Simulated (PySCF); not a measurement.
# GaF (SMILES [F][Ga]) at CISD/STO-3G

What is the vertical ionisation energy of GaF at CISD/STO-3G? 

Program for the calculation: PySCF 2.14.0.

24 further runs of the same task are left out: 11 that didn't finish, 13 set aside as unsound or not needed.

### Step 1. The molecule

The species is GaF (2 atoms), meant as a singlet with charge 0. SMILES: `[F][Ga]`. The shape comes from GFN2-xTB, which is rough for such elements, and wasn't checked as a minimum.

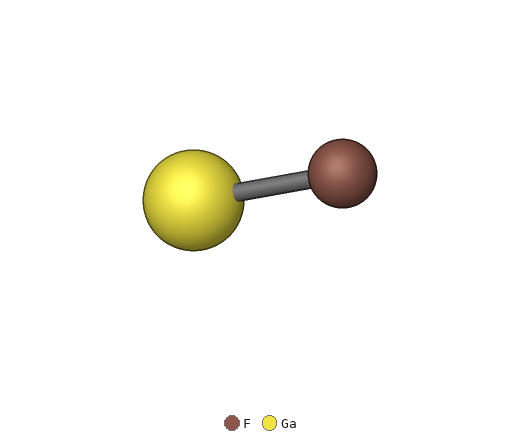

Viewed from a chosen angle; fluorine brown, gallium yellow.

### Step 2. The energy at CISD/STO-3G

Contents of job.py:

```python
from pyscf import gto, scf, ci

system = gto.Mole()
system.atom = '''
F    0.000000   0.000000   0.000000
Ga   0.000000   0.000000   1.799150
'''
system.verbose = 3
system.max_memory = 1860
system.basis = 'sto-3g'
system.spin = 0
system.build()

hf = scf.RHF(system)
hf.conv_tol = 1e-10
hf.kernel()
if not hf.converged:
    hf = hf.newton().run(hf.mo_coeff, hf.mo_occ)

cisd = ci.CISD(hf, frozen=10)
cisd.kernel()
energy = cisd.e_tot
print('E = %.10f Eh' % energy)
```

On the command line:

```console
$ OMP_NUM_THREADS=1 python job.py
```

Log:

```text
SCF not converged.
SCF energy = -1998.85658177225
converged SCF energy = -1998.86335065269
E(RCISD) = -1998.975738174622  E_corr = -0.1123875219294674
E = -1998.9757381746 Eh
```

Wall time 1.1 s (1 thread of Arm Neoverse V1, shared host); peak memory 0.12 GiB.

### Step 3. The doublet cation

Contents of job.py:

```python
from pyscf import gto, scf, ci

system = gto.M(
    atom=[
    ('F', (0.000000, 0.000000, 0.000000)),
    ('Ga', (0.000000, 0.000000, 1.799150)),
],
    max_memory=1860,
    basis='sto-3g',
    charge=1,
    verbose=3,
    spin=1,
)

mf = scf.UHF(system)
mf.conv_tol = 1e-10
mf.kernel()
if not mf.converged:
    mf = mf.newton().run(mf.mo_coeff, mf.mo_occ)

cisd = ci.CISD(mf, frozen=10)
cisd.kernel()
e_final = cisd.e_tot
print('E = %.10f Eh' % e_final)
```

On the command line:

```console
$ OMP_NUM_THREADS=1 python job.py
```

Log:

```text
SCF not converged.
SCF energy = -1998.62537488051 after 50 cycles  <S^2> = 1.1989978  2S+1 = 2.4074865
converged SCF energy = -1998.77961077693  <S^2> = 0.75190864  2S+1 = 2.0019077
E(UCISD) = -1998.868253989626  E_corr = -0.08864321269684365
E = -1998.8682539896 Eh
```

Wall time 1.3 s (1 thread of Arm Neoverse V1, shared host); peak memory 0.12 GiB.

### Step 4. Summary of results

At CISD/STO-3G, 10 core orbitals frozen:

| quantity | value |
| --- | --- |
| singlet GaF: total energy | -1998.97574 Eh |
| singlet GaF: dipole moment (Hartree–Fock density) | 0.13 D |
| singlet GaF: HOMO energy (Hartree–Fock orbitals) | -6.43 eV |
| singlet GaF: LUMO energy (Hartree–Fock orbitals) | 5.43 eV |
| singlet GaF: HOMO–LUMO gap (Hartree–Fock orbitals) | 11.85 eV |
| singlet GaF: correlation energy (10 core orbitals frozen) | -112.4 mEh |
| doublet cation: total energy | -1998.86825 Eh |
| doublet cation: HOMO energy (Hartree–Fock orbitals) (highest over α and β) | -17.73 eV |
| doublet cation: LUMO energy (Hartree–Fock orbitals) (lowest over α and β) | -5.74 eV |
| doublet cation: correlation energy (10 core orbitals frozen) | -88.6 mEh |
| doublet cation: ⟨S²⟩ of the reference determinant | 0.752 |
| vertical ionisation energy (to the doublet cation), in doubt | 2.925 eV |

Removing an electron at fixed nuclei costs 2.92 eV (282 kJ/mol). This value lies far from the orbital energy or is too small for a neutral ground state: the hole may sit in another orbital, or the first species is not in its lowest state. In a minimal basis such a difference can be off by several eV, whatever the method.
